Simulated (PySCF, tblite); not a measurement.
**C₅H₈BClO: geometry, infrared bands and NMR shifts**

Wanted: the infrared bands and NMR shifts of C₅H₈BClO (`O=C1CCB(Cl)CC1`), by calculation.

Programs: tblite 0.8.0 and PySCF 2.14.0, with density-fitted response routines of our own. Each step states its level of theory. These are calculated values for one molecule in the gas phase, unless marked as measured. Atoms are numbered from 0 throughout.

## Step 1: The starting structure

16 atoms, charge 0, multiplicity 1; geometry from: force field or distance geometry start.

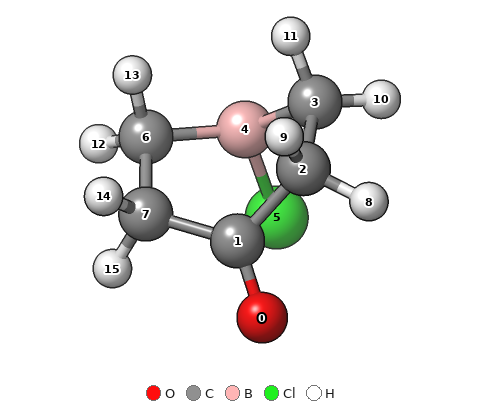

As it starts; oxygen red, carbon grey, boron pink, chlorine green, hydrogen white, atoms numbered.

## Step 2: Relaxing the molecule with GFN2-xTB

Job settings and geometry (Å):

```
{"job": {"kind": "relax", "xc": "GFN2-xTB", "basis": "xTB"}, "charge": 0, "multiplicity": 1}
O     -0.140600    -1.412500    -1.929900
C     -0.184900    -0.967600    -0.799600
C      1.085800    -1.005200     0.045100
C      1.473900     0.387800     0.507100
B      0.294700     1.355900     0.031400
Cl     0.337100     2.018600    -1.717500
C     -1.145900     0.901000     0.517500
C     -1.422200    -0.402800    -0.190900
H      1.908000    -1.405500    -0.604700
H      0.982900    -1.723300     0.889600
H      2.427500     0.737500     0.128300
H      1.408900     0.408000     1.623200
H     -1.896500     1.673800     0.332900
H     -1.061700     0.672600     1.619900
H     -1.920100    -1.089400     0.522200
H     -2.154500    -0.139800    -0.985800
```

On the command line:

```sh
> OMP_NUM_THREADS=1 python probes_run.py task.json out
```

One launch serves the whole session: the jobs run in the order shown.

The program printed:

```text
step      E/eV     max force
  0    -669.95682    2.645
  1    -670.27675    1.793
  2    -670.41779    1.662
  3    -670.49255    0.543
  4    -670.51848    0.351
  5    -670.54273    0.349
  6    -670.55889    0.336
  7    -670.56971    0.284
  8    -670.57648    0.275
  9    -670.58342    0.201
 10    -670.58971    0.218
 11    -670.59561    0.193
 12    -670.60225    0.203
 13    -670.61074    0.226
 14    -670.62108    0.280
 15    -670.63229    0.309
 16    -670.64338    0.268
 17    -670.65529    0.305
 18    -670.66833    0.332
 19    -670.68003    0.390
 20    -670.68959    0.354
 21    -670.69852    0.235
 22    -670.70864    0.267
 23    -670.72096    0.375
 24    -670.73257    0.535
 25    -670.74414    0.621
 26    -670.75710    0.418
 27    -670.77243    0.318
 28    -670.77926    0.247
 29    -670.78882    0.402
 30    -670.79400    0.309
 31    -670.80194    0.181
 32    -670.80805    0.170
 33    -670.81556    0.296
 34    -670.82053    0.295
 35    -670.82642    0.175
 36    -670.83178    0.186
 37    -670.83784    0.164
 38    -670.84483    0.220
 39    -670.85418    0.274
 40    -670.86528    0.275
 41    -670.86438    0.514
 42    -670.88274    0.289
 43    -670.89185    0.275
 44    -670.90913    0.246
 45    -670.91518    0.213
 46    -670.92266    0.180
 47    -670.92737    0.217
 48    -670.93383    0.258
 49    -670.94070    0.197
 50    -670.94447    0.147
 51    -670.94598    0.112
 52    -670.94733    0.126
 53    -670.94908    0.101
 54    -670.95100    0.107
 55    -670.95232    0.072
 56    -670.95345    0.070
 57    -670.95424    0.058
 58    -670.95484    0.075
 59    -670.95543    0.075
 60    -670.95606    0.065
 61    -670.95672    0.068
 62    -670.95724    0.053
 63    -670.95763    0.045
 64    -670.95803    0.048
 65    -670.95852    0.073
 66    -670.95907    0.067
 67    -670.95959    0.059
 68    -670.96006    0.053
 69    -670.96051    0.061
 70    -670.96098    0.075
 71    -670.96154    0.059
 72    -670.96230    0.077
 73    -670.96347    0.105
 74    -670.96533    0.129
 75    -670.96810    0.169
 76    -670.97182    0.163
 77    -670.97611    0.134
 78    -670.97977    0.136
 79    -670.98200    0.126
 80    -670.98037    0.343
 81    -670.98547    0.121
 82    -670.98700    0.109
 83    -670.98978    0.103
 84    -670.99127    0.102
 85    -670.99270    0.092
 86    -670.99404    0.093
 87    -670.99499    0.078
 88    -670.99561    0.070
 89    -670.99604    0.046
 90    -670.99643    0.055
 91    -670.99706    0.072
 92    -670.99758    0.068
 93    -670.99848    0.064
 94    -670.99930    0.069
 95    -671.00021    0.070
 96    -671.00114    0.069
 97    -671.00226    0.081
 98    -671.00340    0.085
 99    -671.00445    0.089
100    -671.00530    0.111
101    -671.00609    0.088
102    -671.00697    0.088
103    -671.00871    0.089
104    -671.01028    0.126
105    -671.01250    0.100
106    -671.01464    0.114
107    -671.01737    0.099
108    -671.01740    0.517
109    -671.02096    0.148
110    -671.02282    0.123
111    -671.02456    0.206
112    -671.02512    0.086
113    -671.02585    0.091
114    -671.02697    0.123
115    -671.02837    0.183
116    -671.02910    0.088
117    -671.02965    0.225
118    -671.03043    0.077
119    -671.03098    0.056
120    -671.03177    0.105
121    -671.03212    0.119
122    -671.03245    0.097
123    -671.03274    0.074
124    -671.03295    0.035
125    -671.03303    0.107
126    -671.03321    0.048
127    -671.03337    0.034
128    -671.03362    0.027
129    -671.03385    0.071
130    -671.03402    0.057
131    -671.03419    0.052
132    -671.03427    0.017
133    -671.03432    0.029
134    -671.03437    0.029
135    -671.03440    0.018
136    -671.03442    0.021
137    -671.03443    0.015
138    -671.03445    0.010
139    -671.03445    0.006
```

Step by step: (not every step is listed)

```csv
step,energy from step 0 (eV),largest force (eV/Å)
0,0.0000,2.6455
1,-0.3199,1.7926
2,-0.4610,1.6625
3,-0.5357,0.5432
4,-0.5617,0.3514
5,-0.5859,0.3487
6,-0.6021,0.3358
7,-0.6129,0.2838
8,-0.6197,0.2754
20,-0.7328,0.3544
32,-0.8512,0.1704
44,-0.9523,0.2461
56,-0.9966,0.0697
68,-1.0032,0.0529
80,-1.0236,0.3429
92,-1.0408,0.0679
104,-1.0535,0.1264
116,-1.0723,0.0882
128,-1.0768,0.0274
134,-1.0775,0.0286
135,-1.0776,0.0184
136,-1.0776,0.0214
137,-1.0776,0.0146
138,-1.0776,0.0105
139,-1.0776,0.0058
```

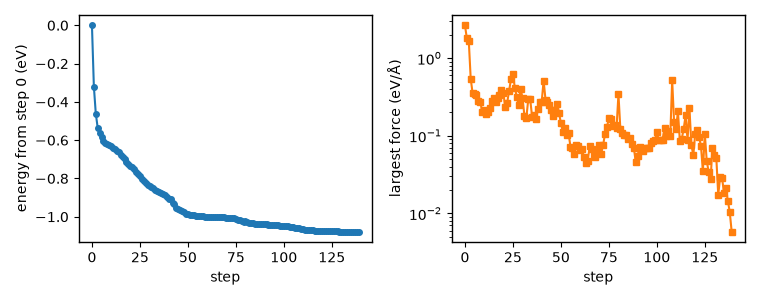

Energy and largest force along the relaxation.

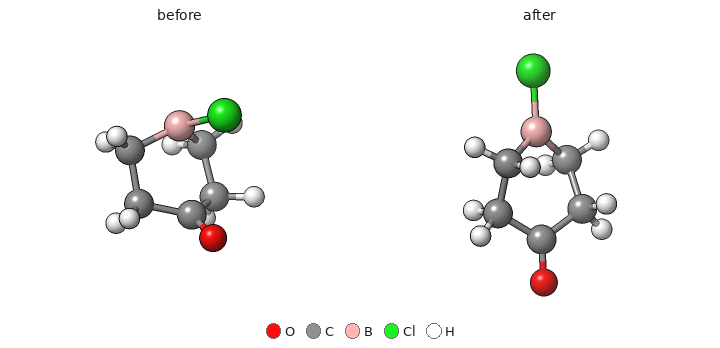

Before and after, at one scale.

Distances of close pairs at the start and the end, largest changes first:

```csv
bond,before (Å),after (Å),change (Å)
B4–Cl5,1.871,1.704,-0.167
C6–H13,1.129,1.095,-0.034
C2–H8,1.122,1.092,-0.030
C3–H11,1.118,1.092,-0.026
C6–C7,1.509,1.533,+0.024
C1–C7,1.490,1.512,+0.022
C2–H9,1.113,1.094,-0.019
C7–H15,1.112,1.094,-0.018
```

The next job starts from the end point, and lists it.

## Step 3: Infrared spectrum with GFN2-xTB

Job settings and geometry (Å):

```
{"job": {"kind": "ir", "xc": "GFN2-xTB", "basis": "xTB"}, "charge": 0, "multiplicity": 1}
O     -0.473122    -2.599235    -0.627526
C     -0.263667    -1.444716    -0.347099
C      1.066565    -0.991423     0.211650
C      1.421155     0.467287    -0.100480
B      0.263719     1.449390     0.342658
Cl     0.560862     3.082906     0.724533
C     -1.186311     0.822094     0.407860
C     -1.318469    -0.377887    -0.537299
H      1.837708    -1.677046    -0.145370
H      1.000170    -1.121950     1.296174
H      1.573124     0.561396    -1.180770
H      2.386502     0.703811     0.351142
H     -1.978882     1.539433     0.186468
H     -1.379401     0.479681     1.429966
H     -2.299465    -0.849609    -0.451604
H     -1.218088    -0.035185    -1.571712
```

The program printed:

```text
mode    cm-1     km/mol
  1      22.0      8.10
  2     104.1      7.09
  3     193.8      0.11
  4     227.6      2.94
  5     292.9      0.32
  6     296.4      0.54
  7     411.5      5.72
  8     490.7      5.43
  9     505.2     10.28
 10     555.7      4.70
 11     585.9      0.00
 12     746.4      8.17
 13     777.2     70.15
 14     800.7      6.90
 15     887.9      4.03
 16     939.4      6.51
 17     952.0    166.50
 18    1000.0     74.59
 19    1038.7      1.32
 20    1069.2      2.45
 21    1112.8     20.21
 22    1122.3     30.83
 23    1153.2     60.04
 24    1195.6     16.27
 25    1226.7     83.81
 26    1268.7     13.84
 27    1281.6     32.20
 28    1314.3      2.27
 29    1321.4      9.28
 30    1446.5      0.68
 31    1449.6     23.46
 32    1459.6     26.22
 33    1460.6      2.44
 34    1760.3    390.17
 35    2940.7      6.05
 36    2941.7      2.40
 37    2951.5      0.22
 38    2955.0     39.92
 39    2985.3      0.35
 40    2986.3     60.79
 41    2990.3      4.82
 42    2993.4     36.51
```

The strongest bands and the atoms that carry them (share of the mass-weighted mode):

```csv
cm⁻¹,km/mol,atoms
777,70.2,"B4 16 %, C3 11 %, C6 11 %"
952,166.5,B4 67 %
1000,74.6,"B4 16 %, C6 10 %, C3 10 %"
1153,60.0,"C1 19 %, C2 13 %, C7 13 %, C3 11 %"
1227,83.8,"C1 34 %, H8 18 %, H14 18 %"
1760,390.2,"C1 61 %, O0 37 %"
2955,39.9,"H15 34 %, H9 32 %, H10 12 %, H13 10 %"
2986,60.8,"H14 28 %, H8 24 %, H12 20 %, H11 17 %"
```

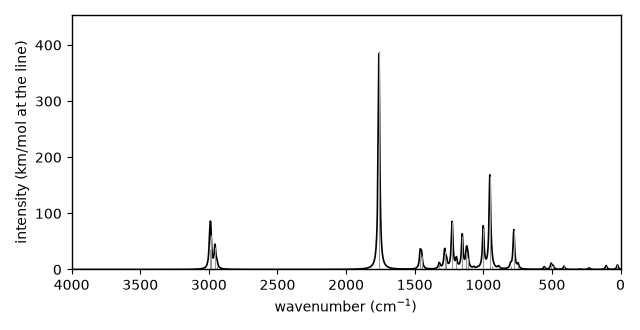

The infrared spectrum from these modes, unscaled. Lines are broadened to a width of 14 cm⁻¹ (Lorentzian).

## Step 4: NMR shieldings: PBE0/pcSseg-1

Settings changed since step 3:

```diff
@@ -1,2 +1,2 @@
-{"job": {"kind": "ir", "xc": "GFN2-xTB", "basis": "xTB"}, "charge": 0, "multiplicity": 1}
+{"job": {"kind": "nmr", "xc": "PBE0", "basis": "pcSseg-1"}, "charge": 0, "multiplicity": 1}
 O     -0.473122    -2.599235    -0.627526
```

Method: GIAO PBE0/pcSseg-1 NMR shielding, non-relativistic, gas phase.

The program printed:

```text
coarse grid: 14192 points
cycle   1  E = -754.9287075117  dE =  1.174e+00  |g| = 8.168e-01  |ddm| = 3.609e+00
cycle   2  E = -754.5879012197  dE =  3.408e-01  |g| = 1.570e+00  |ddm| = 2.441e+00
cycle   3  E = -755.0591444303  dE = -4.712e-01  |g| = 2.002e-01  |ddm| = 1.878e+00
cycle   4  E = -755.0679154061  dE = -8.771e-03  |g| = 5.940e-02  |ddm| = 2.034e-01
cycle   5  E = -755.0686950808  dE = -7.797e-04  |g| = 1.413e-02  |ddm| = 6.278e-02
cycle   6  E = -755.0687374951  dE = -4.241e-05  |g| = 4.047e-03  |ddm| = 1.653e-02
cycle   7  E = -755.0687407916  dE = -3.296e-06  |g| = 1.120e-03  |ddm| = 4.951e-03
final grid: 133184 points
cycle   8  E = -755.1232331780  dE = -3.139e-05  |g| = 1.285e-02  |ddm| = 2.721e-02
cycle   9  E = -755.1231475679  dE =  8.561e-05  |g| = 2.464e-02  |ddm| = 2.818e-02
cycle  10  E = -755.1232655181  dE = -1.180e-04  |g| = 2.312e-03  |ddm| = 2.023e-02
cycle  11  E = -755.1232665544  dE = -1.036e-06  |g| = 3.243e-04  |ddm| = 1.934e-03
cycle  12  E = -755.1232665768  dE = -2.236e-08  |g| = 8.668e-05  |ddm| = 3.807e-04
cycle  13  E = -755.1232665783  dE = -1.520e-09  |g| = 2.674e-05  |ddm| = 1.086e-04
cycle  14  E = -755.1232665785  dE = -1.833e-10  |g| = 5.890e-06  |ddm| = 3.059e-05
converged SCF energy = -755.1232665785

GIAO shielding tensors (ppm)
atom      isotropic    diamagn.    paramagn.     s11        s22        s33       span
  0 O     -347.101     397.035    -744.136   -943.398   -430.163    332.258   1275.656
  1 C      -29.505     248.402    -277.907   -110.813    -73.898     96.196    207.008
  2 C      147.411     250.619    -103.208    131.863    137.917    172.454     40.590
  3 C      159.920     252.358     -92.439    143.583    157.319    178.857     35.274
  4 B       20.310     187.295    -166.984    -50.832      8.987    102.776    153.607
  5 Cl     678.943    1147.371    -468.428    387.423    640.135   1009.271    621.849
  6 C      159.911     252.354     -92.443    143.569    157.296    178.867     35.298
  7 C      147.510     250.631    -103.121    132.028    137.984    172.516     40.488
  8 H       29.040      29.988      -0.948     24.210     28.782     34.127      9.917
  9 H       29.488      30.409      -0.921     26.430     27.933     34.102      7.671
 10 H       30.267      30.238       0.029     26.266     29.103     35.432      9.166
 11 H       29.946      29.713       0.233     24.800     30.344     34.694      9.894
 12 H       29.946      29.714       0.232     24.808     30.340     34.690      9.882
 13 H       30.261      30.238       0.023     26.285     29.074     35.424      9.139
 14 H       29.036      29.979      -0.943     24.196     28.784     34.128      9.931
 15 H       29.498      30.403      -0.905     26.410     27.963     34.120      7.710
```

It took 53 s on 1 thread of Arm Neoverse N1, shared host; peak memory 0.83 GiB.

Shifts follow as δ = σ(reference) − σ, with reference shieldings (ppm) from runs at the same level and on the same kind of geometry: 1H TMS 31.72, 13C TMS 186.9, 17O H2O 336.1, 11B BF3·OEt2 100.1, 35Cl HCl 950. The references are single molecules in the gas phase, so shifts against H2O, NH3, PH3, H3PO4 or CFCl3 are not on the usual liquid scales and can be off by tens of ppm. Atoms listed in one row are averaged.

```csv
atoms,environment,σ (ppm),δ (ppm),δ scaled to CDCl3
C1,ketone carbonyl carbon,-29.5,216.4,209.3
"C2, C7",sp3 CH2 α to a carbonyl,147.5,39.5,36.6
"C3, C6",sp3 CH2 bonded to B,159.9,27.0,24.4
"H8, H9, H14, H15",hydrogen on an sp3 CH2 α to a carbonyl,29.27,2.45,2.42
"H10, H11, H12, H13",hydrogen on an sp3 CH2 bonded to B,30.11,1.61,1.62
O0,ketone oxygen,-347.1,683.2,–
B4,"boron bonded to 2 C, Cl, in a 6-membered ring",20.3,79.8,–
Cl5,chlorine bonded to B,679,271,–
```

The scaled column applies a straight-line fit of computed shieldings to shifts measured in CDCl3, with any fitted terms for Cl, Br or S neighbours (root-mean-square error 0.16 ppm for H, 1.9 ppm for C).

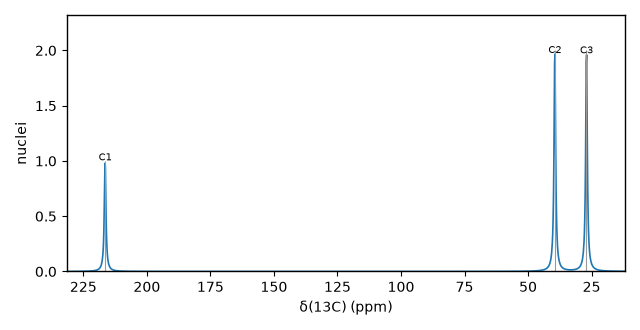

13C lines at the computed shifts, without couplings. Lines are broadened to a width of 0.76 ppm (Lorentzian).

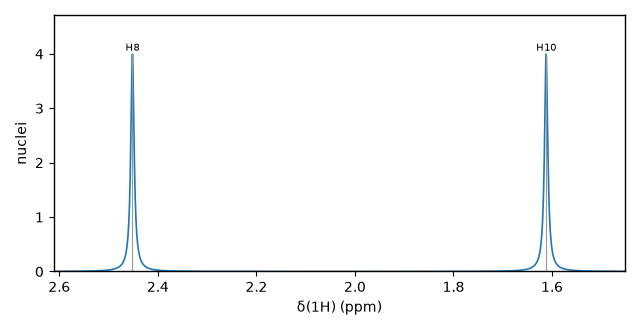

1H lines at the computed shifts, without couplings. Lines are broadened to a width of 0.01 ppm (Lorentzian).

Charges from the same density, by scheme (e):

```csv
atoms,Mulliken,IAO,Hirshfeld,ESP fit
O0,-0.36,-0.42,-0.25,-0.51
C1,0.19,0.39,0.17,0.45
"C2, C7",-0.23,-0.31,-0.08,-0.02
"C3, C6",-0.45,-0.42,-0.15,-0.15
B4,0.50,0.23,0.19,0.23
Cl5,-0.19,-0.03,-0.05,-0.16
```

IAO charges:

O0 -0.42; C1 0.39; C2 -0.31; C3 -0.42; B4 0.23; Cl5 -0.03; C6 -0.42; C7 -0.31; H8 0.16; H9 0.16; H10 0.16; H11 0.16; H12 0.16; H13 0.16; H14 0.16; H15 0.16

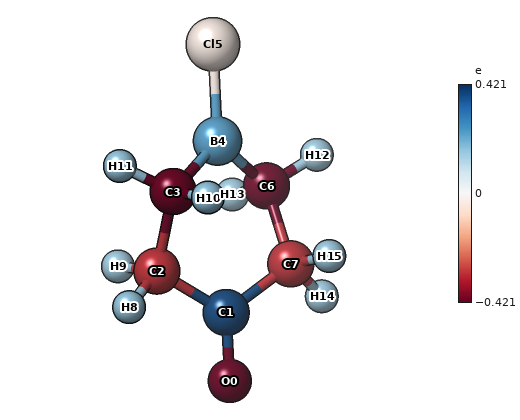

IAO charges, as colours on the atoms.

Mayer bond orders: O0–C1 2.02, C1–C2 0.98, C2–C3 1.03, C3–B4 1.00, B4–Cl5 1.19, B4–C6 1.00, C6–C7 1.03, C7–C1 0.98.

Ring of atoms C1, C2, C3, B4, C6, C7: NICS(0) 3.4, NICS(1) -1.1, NICS(1)zz 1.5 ppm (means of both faces).

## Step 5: Results

| quantity | value |
| --- | --- |
| strongest single infrared mode (GFN2-xTB) | 1760 cm⁻¹, 390 km/mol |
| zero-point energy (GFN2-xTB) | 77.5 kcal/mol |
| 13C shifts against TMS (PBE0/pcSseg-1, means over atoms taken as alike) | 216.4, 39.5, 27.0 ppm |
| 1H shifts against TMS (PBE0/pcSseg-1, means over atoms taken as alike) | 2.45, 1.61 ppm |
| 17O shifts against H2O (PBE0/pcSseg-1) | 683.2 ppm |
| 11B shifts against BF3·OEt2 (PBE0/pcSseg-1) | 79.8 ppm |
| 35Cl shifts against HCl (PBE0/pcSseg-1) | 271 ppm |

What this shows: Over 139 steps the energy fell by 1.078 eV; of the close pairs, B4–Cl5 changed most, 1.871 to 1.704 Å. No mode is imaginary among the 42: a minimum at this level. The strongest single mode, at 1760 cm⁻¹, moves mainly C1 and O0. GFN2-xTB is a fitted tight-binding method: band positions and strengths are rough. Its intensities can rank the bands wrongly. The most deshielded carbon is C1 (ketone carbonyl carbon), at 216.4 ppm: low-lying n→π* states of the double bond to the heteroatom give a large paramagnetic term (-278 ppm). The most deshielded hydrogen is H8, H9, H14, H15 (mean) (hydrogen on an sp3 CH2 α to a carbonyl), at 2.45 ppm: α to C=O. At PBE0/pcSseg-1: The widest tensor belongs to O0: span 1276 ppm, with a paramagnetic part of -744 ppm.
